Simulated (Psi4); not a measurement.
## Property calculation, with input and output: AlNH₃O

The run: property calculation of AlNH₃O, multiplicity 2, SMILES [NH2][Al][OH]. Method and program: BP86/def2-SVP, UKS (Psi4 1.11).

The geometry comes from this level: PBE0-D4/def2-TZVP.

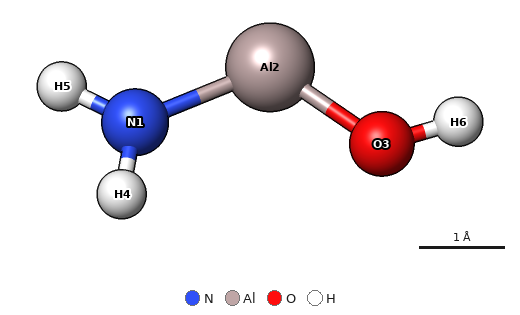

Fig. 1: The structure as given in the input (ball-and-stick view, seen at an oblique angle; atoms are numbered from 1 in the order of the input). Sticks mark near contacts.

### The input (input.inp)
```
memory 1.6 GB

molecule geom {
  0 2
  N     -0.923900     0.240200    -0.760800
  Al     0.595200     0.601300     0.070700
  O      1.194100    -0.618500     1.101200
  H     -1.434300    -0.623600    -0.657200
  H     -1.394700     0.861600    -1.396800
  H      2.005700    -0.525100     1.596800
  symmetry c1
}

set basis def2-SVP
set reference uks
set puream true
set scf_type direct
set dft_radial_points 99
set dft_spherical_points 590
set ints_tolerance 0.0001
set maxiter 150

e, wfn = energy('bp86', return_wfn=True)
oeprop(wfn, 'DIPOLE', 'QUADRUPOLE', 'MULLIKEN_CHARGES', 'LOWDIN_CHARGES', title='BP86')
print_variables()
```

Launched with:
```bash
psi4 -n 1 input.inp input.out
```

### Output
```
Psi4 1.11 release

   => Loading Basis Set <=

    Name: DEF2-SVP
    Role: ORBITAL
    Keyword: BASIS

         ---------------------------------------------------------
                                   SCF
                              UKS Reference
                        1 Threads,   1525 MiB Core
         ---------------------------------------------------------

  ==> Geometry <==

    Molecular point group: c1
    Full point group: C1

    Geometry (in Angstrom), charge = 0, multiplicity = 2:

       Center              X                  Y                   Z               Mass
    ------------   -----------------  -----------------  -----------------  -----------------
         N           -1.280411442031     0.083452239351    -0.900907630127    14.003074004430
         AL           0.238688557969     0.444552239351    -0.069407630127    26.981538530000
         O            0.837588557969    -0.775247760649     0.961092369873    15.994914619570
         H           -1.790811442031    -0.780347760649    -0.797307630127     1.007825032230
         H           -1.751211442031     0.704852239351    -1.536907630127     1.007825032230
         H            1.649188557969    -0.681847760649     1.456692369873     1.007825032230

  Running in c1 symmetry.

  Rotational constants: A =      1.20143  B =      0.21392  C =      0.18159 [cm^-1]
  Rotational constants: A =  36018.08450  B =   6413.10815  C =   5443.82226 [MHz]
  Nuclear repulsion =   93.731213434316217

  Charge       = 0
  Multiplicity = 2
  Electrons    = 31
  Nalpha       = 16
  Nbeta        = 15

  ==> Algorithm <==

  SCF Algorithm Type is DIRECT.
  DIIS enabled.
  MOM disabled.
  Fractional occupation disabled.
  Guess Type is SAD.
  Energy threshold   = 1.00e-06
  Density threshold  = 1.00e-06
  Integral threshold = 1.00e-04

  ==> Primary Basis <==

  Basis Set: DEF2-SVP
    Blend: DEF2-SVP
    Number of shells: 29
    Number of basis functions: 61
    Number of Cartesian functions: 64
    Spherical Harmonics?: true
    Max angular momentum: 2

  ==> DFT Potential <==

   => LibXC <=

    Version 7.1.2

   => Composite Functional: BP86 <=

    BP86 GGA Exchange-Correlation Functional

    Deriv               =              1
    GGA                 =           TRUE
    Meta                =          FALSE

    Exchange Hybrid     =          FALSE
    MP2 Hybrid          =          FALSE

   => Exchange Functionals <=

    1.0000     XC_GGA_X_B88

   => Correlation Functionals <=

    1.0000     XC_GGA_C_P86

   => LibXC Density Thresholds  <==

    XC_GGA_C_P86:  1.00E-15
    XC_GGA_X_B88:  1.00E-15

   => Molecular Quadrature <=

    Radial Scheme          =       TREUTLER
    Pruning Scheme         =           NONE
    Nuclear Scheme         =       TREUTLER

    Blocking Scheme        =         OCTREE
    BS radius alpha        =              1
    Pruning alpha          =              1
    Radial Points          =             99
    Spherical Points       =            590
    Total Points           =         336034
    Total Blocks           =           2481
    Max Points             =            256
    Max Functions          =             60
    Weights Tolerance      =       1.00E-15

   => Loading Basis Set <=

    Name: (DEF2-SVP AUX)
    Role: JKFIT
    Keyword: DF_BASIS_SCF

  Starting with a DF guess...

  ==> Integral Setup <==

  DFHelper Memory: AOs need 0.009 GiB; user supplied 0.658 GiB.
  SCF_SUBTYPE=INCORE selected. In-core MEM_DF algorithm will be used.
  Using in-core AOs.

  ==> MemDFJK: Density-Fitted J/K Matrices <==

    J tasked:                   Yes
    K tasked:                    No
    wK tasked:                   No
    Memory [MiB]:               673
    Algorithm:                 Core
    Schwarz Cutoff:           1E-04
    Mask sparsity (%):      15.5335
    Fitting Condition:        1E-10

   => Auxiliary Basis Set <=

  Basis Set: (DEF2-SVP AUX)
    Blend: DEF2-UNIVERSAL-JKFIT
    Number of shells: 106
    Number of basis functions: 336
    Number of Cartesian functions: 401
    Spherical Harmonics?: true
    Max angular momentum: 4

  Cached 100.0% of DFT collocation blocks in 0.460 [GiB].

  Minimum eigenvalue in the overlap matrix is 2.4313519211E-02.
  Reciprocal condition number of the overlap matrix is 5.2693467420E-03.
    Using symmetric orthogonalization.

  ==> Pre-Iterations <==

  SCF Guess: Superposition of Atomic Densities via on-the-fly atomic UHF (no occupation information).

   -------------------------
    Irrep   Nso     Nmo
   -------------------------
     A         61      61
   -------------------------
    Total      61      61
   -------------------------

  ==> Iterations <==

                           Total Energy        Delta E     RMS |[F,P]|

   @DF-UKS iter SAD:  -373.52238239524974   -3.73522e+02   0.00000e+00
   @DF-UKS iter   1:  -373.47953225277905    4.28501e-02   1.97138e-02 ADIIS/DIIS
   @DF-UKS iter   2:  -370.36108196925301    3.11845e+00   4.02342e-02 ADIIS/DIIS
   @DF-UKS iter   3:  -374.06061413067289   -3.69953e+00   4.18159e-03 ADIIS/DIIS
   @DF-UKS iter   4:  -374.07081026939881   -1.01961e-02   3.70085e-03 ADIIS/DIIS
   @DF-UKS iter   5:  -374.09094269955216   -2.01324e-02   1.16567e-03 ADIIS/DIIS
   @DF-UKS iter   6:  -374.09383345220220   -2.89075e-03   1.58519e-04 ADIIS/DIIS
   @DF-UKS iter   7:  -374.09387764499468   -4.41928e-05   2.75944e-05 DIIS
   @DF-UKS iter   8:  -374.09387905422608   -1.40923e-06   6.19057e-06 DIIS
   @DF-UKS iter   9:  -374.09387913244336   -7.82173e-08   1.03446e-06 DIIS
   @DF-UKS iter  10:  -374.09387913640433   -3.96096e-09   3.60554e-07 DIIS

  DF guess converged.

  ==> DirectJK: Integral-Direct J/K Matrices <==

    J tasked:                  Yes
    K tasked:                   No
    wK tasked:                  No
    Integrals threads:           1
    Screening Type:           CSAM
    Screening Cutoff:        1E-04
    Incremental Fock:           No

   @UKS iter  11:  -374.09458876247191   -3.74095e+02   5.32359e-04 ADIIS/DIIS
   @UKS iter  12:  -374.09488935171441   -3.00589e-04   9.13417e-06 DIIS
   @UKS iter  13:  -374.09488916936283    1.82352e-07   1.36797e-05 DIIS
   @UKS iter  14:  -374.09488950187017   -3.32507e-07   3.79322e-06 DIIS
   @UKS iter  15:  -374.09488952821596   -2.63458e-08   9.21493e-07 DIIS
  Energy and wave function converged.

  ==> Post-Iterations <==

   Electrons on quadrature grid:
      Nalpha   =   15.9999994725 ; deviation = -5.275e-07
      Nbeta    =   14.9999994831 ; deviation = -5.169e-07
      Ntotal   =   30.9999989556 ; deviation = -1.044e-06

   @Spin Contamination Metric:   2.098532608E-03
   @S^2 Expected:                7.500000000E-01
   @S^2 Observed:                7.520985326E-01
   @S   Expected:                5.000000000E-01
   @S   Observed:                5.000000000E-01

    Orbital Energies [Eh]
    ---------------------

    Alpha Occupied:

       1A    -55.409369     2A    -18.756018     3A    -13.979401
       4A     -3.928144     5A     -2.536249     6A     -2.534887
       7A     -2.530749     8A     -0.865648     9A     -0.735112
      10A     -0.444279    11A     -0.422386    12A     -0.360363
      13A     -0.293388    14A     -0.266424    15A     -0.210962
      16A     -0.165960

    Alpha Virtual:

      17A     -0.026619    18A      0.018668    19A      0.031666
      20A      0.106246    21A      0.113835    22A      0.115650
      23A      0.133273    24A      0.286459    25A      0.324931
      26A      0.367737    27A      0.388696    28A      0.421726
      29A      0.459777    30A      0.551791    31A      0.607026
      32A      0.620380    33A      0.698646    34A      0.736598
      35A      0.746471    36A      0.836876    37A      0.861298
      38A      0.945931    39A      0.946708    40A      0.994260
      41A      1.159584    42A      1.170319    43A      1.232104
      44A      1.427025    45A      1.572338    46A      1.674451
      47A      1.697149    48A      1.857903    49A      2.073774
      50A      2.143025    51A      2.169849    52A      2.402674
      53A      2.511676    54A      2.619189    55A      2.687863
      56A      2.767711    57A      2.886500    58A      3.007478
      59A      3.063141    60A      3.214200    61A      3.615967

    Beta Occupied:

       1A    -55.407370     2A    -18.753663     3A    -13.977980
       4A     -3.925224     5A     -2.533426     6A     -2.530035
       7A     -2.528241     8A     -0.861078     9A     -0.733456
      10A     -0.441757    11A     -0.419936    12A     -0.353368
      13A     -0.282311    14A     -0.263703    15A     -0.209711

    Beta Virtual:

      16A     -0.107784    17A      0.001872    18A      0.032952
      19A      0.041719    20A      0.115060    21A      0.118462
      22A      0.127264    23A      0.158974    24A      0.307045
      25A      0.334202    26A      0.398590    27A      0.434188
      28A      0.465041    29A      0.477482    30A      0.553388
      31A      0.609025    32A      0.634670    33A      0.707011
      34A      0.748377    35A      0.748445    36A      0.839233
      37A      0.869662    38A      0.948811    39A      0.956500
      40A      1.005591    41A      1.165342    42A      1.175087
      43A      1.232847    44A      1.427649    45A      1.574763
      46A      1.677277    47A      1.699191    48A      1.860202
      49A      2.077504    50A      2.144626    51A      2.171091
      52A      2.405412    53A      2.513138    54A      2.625913
      55A      2.692556    56A      2.775460    57A      2.887278
      58A      3.011743    59A      3.068690    60A      3.217532
      61A      3.617946

    Final Occupation by Irrep:
              A
    DOCC [    15 ]
    SOCC [     1 ]
    NA   [    16 ]
    NB   [    15 ]

  @UKS Final Energy:  -374.09488952821596

   => Energetics <=

    Nuclear Repulsion Energy =             93.7312134343162171
    One-Electron Energy =                -703.7648616751204145
    Two-Electron Energy =                 271.2882932155433764
    DFT Exchange-Correlation Energy =     -35.3495345029551942
    Empirical Dispersion Energy =           0.0000000000000000
    VV10 Nonlocal Energy =                  0.0000000000000000
    Total Energy =                       -374.0948895282159583

  UHF NO Occupations:
  HONO-2 :   14  A 1.9997552
  HONO-1 :   15  A 1.9992625
  HONO-0 :   16  A 1.0000000
  LUNO+0 :   17  A 0.0007375
  LUNO+1 :   18  A 0.0002448
  LUNO+2 :   19  A 0.0000457
  LUNO+3 :   20  A 0.0000062

Computation Completed

Properties will be evaluated at   0.000000,   0.000000,   0.000000 [a0]

Properties computed using the SCF density matrix

 Multipole Moments:

 ------------------------------------------------------------------------------------
     Multipole            Electronic (a.u.)      Nuclear  (a.u.)        Total (a.u.)
 ------------------------------------------------------------------------------------

 L = 1.  Multiply by 2.5417464519 to convert [e a0] to [Debye]
 Dipole X            :          1.9821090           -1.9880953           -0.0059862
 Dipole Y            :          1.2986330           -1.1262401            0.1723929
 Dipole Z            :          0.6580872           -0.7510462           -0.0929590
 Magnitude           :                                                    0.1959504

 ------------------------------------------------------------------------------------

	total time  =          8 seconds =       0.13 minutes

Properties will be evaluated at   0.000000,   0.000000,   0.000000 [a0]

Properties computed using the BP86 density matrix

 Multipole Moments:

 ------------------------------------------------------------------------------------
     Multipole            Electronic (a.u.)      Nuclear  (a.u.)        Total (a.u.)
 ------------------------------------------------------------------------------------

 L = 1.  Multiply by 2.5417464519 to convert [e a0] to [Debye]
 Dipole X            :          1.9821090           -1.9880953           -0.0059862
 Dipole Y            :          1.2986330           -1.1262401            0.1723929
 Dipole Z            :          0.6580872           -0.7510462           -0.0929590
 Magnitude           :                                                    0.1959504

 L = 2.  Multiply by 1.3450342976 to convert [e a0^2] to [Debye ang]
 Quadrupole XX       :       -110.6643865           95.7860290          -14.8783575
 Quadrupole XY       :         19.5856335          -19.7288578           -0.1432243
 Quadrupole XZ       :        -71.6886204           74.3531286            2.6645082
 Quadrupole YY       :        -51.1885991           32.1276038          -19.0609954
 Quadrupole YZ       :         29.8585346          -29.7913730            0.0671616
 Quadrupole ZZ       :        -82.1782245           65.1840529          -16.9941716
 Traceless XX        :        -29.3206498           31.4201338            2.0994839
 Traceless YY        :         30.1551376          -32.2382914           -2.0831539
 Traceless ZZ        :         -0.8344878            0.8181577           -0.0163301

 ------------------------------------------------------------------------------------
  Mulliken Charges: (a.u.)
   Center  Symbol    Alpha    Beta     Spin     Total
       1     N     3.70347  3.68711  0.01636 -0.39058
       2    AL     6.76340  5.86767  0.89573  0.36894
       3     O     4.24134  4.16849  0.07285 -0.40982
       4     H     0.45030  0.42817  0.02213  0.12152
       5     H     0.43608  0.43887 -0.00279  0.12505
       6     H     0.40542  0.40970 -0.00428  0.18489

   Total alpha = 16.00000, Total beta = 15.00000, Total charge =  0.00000

  Lowdin Charges: (a.u.)
   Center  Symbol    Alpha    Beta     Spin     Total
       1     N     3.62128  3.58935  0.03193 -0.21062
       2    AL     6.83197  5.96395  0.86802  0.20408
       3     O     4.13747  4.06266  0.07481 -0.20014
       4     H     0.47520  0.45901  0.01619  0.06579
       5     H     0.46898  0.46654  0.00244  0.06449
       6     H     0.46510  0.45849  0.00661  0.07640

  Total alpha = 16.00000, Total beta = 15.00000, Total charge =  0.00000

  Variable Map:
  ----------------------------------------------------------------------------
  "CURRENT ENERGY"              =>    -374.094889528216
  "CURRENT REFERENCE ENERGY"    =>    -374.094889528216
  "DD SOLVATION ENERGY"         =>       0.000000000000
  "DFT FUNCTIONAL TOTAL ENERGY" =>    -374.094889528216
  "DFT TOTAL ENERGY"            =>    -374.094889528216
  "DFT VV10 ENERGY"             =>       0.000000000000
  "DFT XC ENERGY"               =>     -35.349534502955
  "GRID ELECTRONS ALPHA"        =>      15.999999472476
  "GRID ELECTRONS BETA"         =>      14.999999483146
  "GRID ELECTRONS TOTAL"        =>      30.999998955622
  "NUCLEAR REPULSION ENERGY"    =>      93.731213434316
  "ONE-ELECTRON ENERGY"         =>    -703.764861675120
  "PCM POLARIZATION ENERGY"     =>       0.000000000000
  "PE ENERGY"                   =>       0.000000000000
  "SCF ITERATION ENERGY"        =>    -374.094889528216
  "SCF ITERATIONS"              =>      15.000000000000
  "SCF TOTAL ENERGY"            =>    -374.094889528216
  "TWO-ELECTRON ENERGY"         =>     271.288293215543
  "XC GRID RADIAL POINTS"       =>      99.000000000000
  "XC GRID SPHERICAL POINTS"    =>     590.000000000000
  "XC GRID TOTAL POINTS"        =>  336034.000000000000

  Array Variable Map:
  ----------------------------------------------------------------------------
  "BP86 DIPOLE"                 =>      -0.005986238348 ... -0.092959045141 1 by 3
  "BP86 QUADRUPOLE"             =>     -14.878357544966 ... -16.994171560228 1 by 6
  "CURRENT DIPOLE"              =>      -0.005986238348 ... -0.092959045141 1 by 3
  "SCF DIPOLE"                  =>      -0.005986238348 ... -0.092959045141 1 by 3
  "SCF TOTAL ENERGIES"          =>    -374.094588762472 ... -374.094889528216 1 by 5

    Psi4 run time: 0:00:07.67
```

### Summary

```json
{"quantity": "outcome", "value": "converged"}
{"quantity": "total energy", "value": "−374.094890 hartree"}
{"quantity": "basis functions", "value": "61"}
{"quantity": "⟨S²⟩", "value": "0.752"}
{"quantity": "dipole moment", "value": "0.50 D"}
{"quantity": "hardware", "value": "1 thread of INTEL XEON PLATINUM @ 2.30GHz (Emerald Rapids), 24 GiB of memory available, shared host"}
{"quantity": "wall time", "value": "8.7 s"}
{"quantity": "peak memory", "value": "0.71 GiB"}
```

### Notes

These settings are looser than, or depart from, a standard set-up, so the numbers are not reference values for this system.
